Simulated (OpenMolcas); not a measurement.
**How methods differ on GaHClO (SMILES [O][GaH][Cl])**

GaHClO: 4 atoms, total charge 0, spin state doublet. SMILES: `[O][GaH][Cl]`. The coordinates come from a PBE0-D4/def2-TZVP relaxation.

Quantity: the dipole moment, in D. The values are calculated.

```tsv
level	kind	program	value (D)	CPU time
USVWN5/def2-SVPD	LDA	OpenMolcas	2.23	34 s
U-revPBE/def2-SVPD	GGA	OpenMolcas	2.04	44 s
UBLYP/def2-SVPD	GGA	OpenMolcas	2.09	44 s
U-r2SCAN/def2-SVPD	meta-GGA	OpenMolcas	2.09	55 s
UTPSS/def2-SVPD	meta-GGA	OpenMolcas	2.01	57 s
UBHLYP/def2-SVPD	global hybrid	OpenMolcas	2.23	64 s
UM06-2X/def2-SVPD	hybrid meta-GGA	OpenMolcas	2.16	89 s
UPBE0/def2-SVPD	global hybrid	OpenMolcas	2.13	46 s
```

All-electron rows without a relativistic Hamiltonian named are non-relativistic. The values span 2.01 to 2.23 D. Magnitudes only. CPU times are rough (shared hosts).

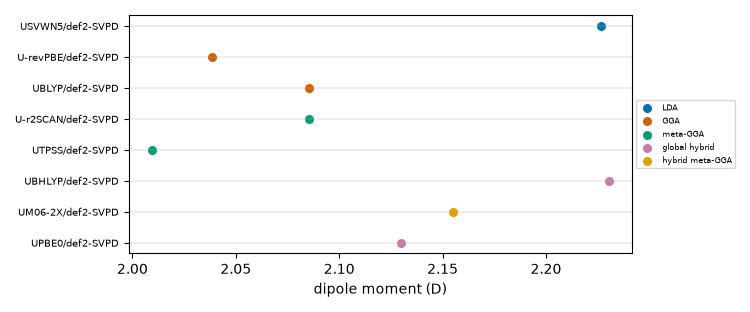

The values of the table, level by level.

Hardware for the timed runs behind this: one thread of Arm Neoverse V1. The machines were shared with other jobs.
